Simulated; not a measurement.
# SiNH₅ (singlet): inputs that go wrong at distance N1–H4 along a hydrogen transfer = 1.402 Å

2 inputs are run for SiNH₅ (singlet) as typed; the log has to tell whether the result can be used and what must change.

Method: the settings change from run to run; program: unnamed code, Gaussian basis.

**1. The geometry**

The geometry derives from fragments relaxed apart (PBE0/def2-TZVP) and kept rigid, so it is no stationary point. A hydrogen atom is moved between rigid fragments.

7 atoms, charge 0, spin multiplicity 1.

Atoms are counted from 1 here; the program's logs count them from 0.

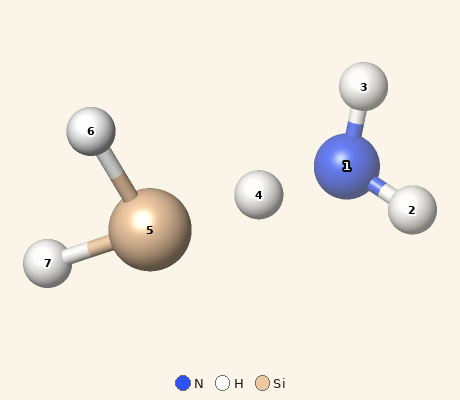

The geometry (nitrogen blue, hydrogen white, silicon light orange); atoms are numbered from 1 in the order of the file.

As a file:

```xyz
7
H5NSi
N    -2.0450    0.0253   -0.0188
H    -2.3423    0.9931   -0.0188
H    -2.3423   -0.3770    0.8614
H    -0.6430    0.0253   -0.0188
Si    1.0890    0.0253   -0.0188
H     1.7012   -0.8490    1.0712
H     1.7012   -0.8490   -1.1088
```

**2. Attempt 1**

File in.yaml:

```yaml
crystal:
  periodic: [false, false, false]
  atoms:
    - {symbol: N, position_ang: [-2.045020, 0.025300, -0.018825]}
    - {symbol: H, position_ang: [-2.342299, 0.993134, -0.018825]}
    - {symbol: H, position_ang: [-2.342299, -0.376999, 0.861435]}
    - {symbol: H, position_ang: [-0.643020, 0.025300, -0.018825]}
    - {symbol: Si, position_ang: [1.088980, 0.025300, -0.018825]}
    - {symbol: H, position_ang: [1.701161, -0.848984, 1.071187]}
    - {symbol: H, position_ang: [1.701161, -0.848984, -1.108837]}
basis:
  gaussian: {orbitals: STO-3G, point_charges: [{charge: -1.00, position_ang: [4.693, 0.672, 0.091]}]}
correlation: {active_space: {window: {electrons: 2, orbitals: 2}, places: [1, 2]}}
```

On the command line:

```bash
dft run in.yaml --threads 1 --pin off --events-out ev --progress --plain --max-ram 2393MiB
```

Log:

```text
Error: invalid value for `correlation.active_space`: name one of window, places and ras
```

It took 0.03 s on 1 thread of Intel Xeon Platinum 8488C, shared host.

Diagnosis: The run was refused. The active space is defined twice. To mend it, keep one definition.

**3. Attempt 2**

File in.yaml:

```yaml
crystal:
  periodic: [false, false, false]
  atoms:
    - {symbol: N, position_ang: [-2.045020, 0.025300, -0.018825]}
    - {symbol: H, position_ang: [-2.342299, 0.993134, -0.018825]}
    - {symbol: H, position_ang: [-2.342299, -0.376999, 0.861435]}
    - {symbol: H, position_ang: [-0.643020, 0.025300, -0.018825]}
    - {symbol: Si, position_ang: [1.088980, 0.025300, -0.018825]}
    - {symbol: H, position_ang: [1.701161, -0.848984, 1.071187]}
    - {symbol: H, position_ang: [1.701161, -0.848984, -1.108837]}
basis:
  gaussian: {orbitals: 6-31G}
correlation: {method: fic_mrcisd_q, electrons: valence, active_space: {window: {electrons: 2, orbitals: 2}}}
magnetization: {spin_polarized: true, initial_magnetization: 0}
```

The command is unchanged.

Log:

```text
Error: invalid value for `correlation.active_space`: it starts from restricted Hartree–Fock orbitals; set hamiltonian.xc: hf without magnetization.spin_polarized
```

Run time: 0.03 s. Hardware: 1 thread of Intel Xeon Platinum 8488C, shared host.

What is wrong: The run was refused. An active space is asked on unrestricted orbitals. Cure: drop spin_polarized: true.

**4. How the runs ended**

```
attempt                level    ended                                              cause    time
      1   CASSCF(2,2)/STO-3G  refused                  the active space is defined twice  0.03 s
      2  MRCISD+Q(2,2)/6-31G  refused  an active space is asked on unrestricted orbitals  0.03 s
```

2 refused.
